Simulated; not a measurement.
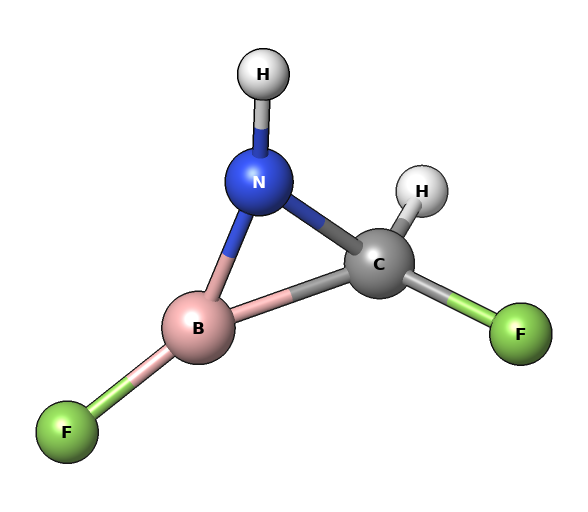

The picture shows a molecular structure as a ball-and-stick model.

The geometry was computed by an optimisation with PBE-D4/def2-SVP. No frequency run is at hand to confirm it as a minimum.

**Count the atoms of each element.**

CH2BF2N, 7 atoms: 1 carbon, 2 hydrogen, 1 boron, 2 fluorine and 1 nitrogen.

**Which point group does it belong to?**

C1.

Run time: the run behind this (7 atoms in its input) took 19 s of wall time on 2 threads of Arm Neoverse V1. The host was shared, so the time is rough. The program was a development build.
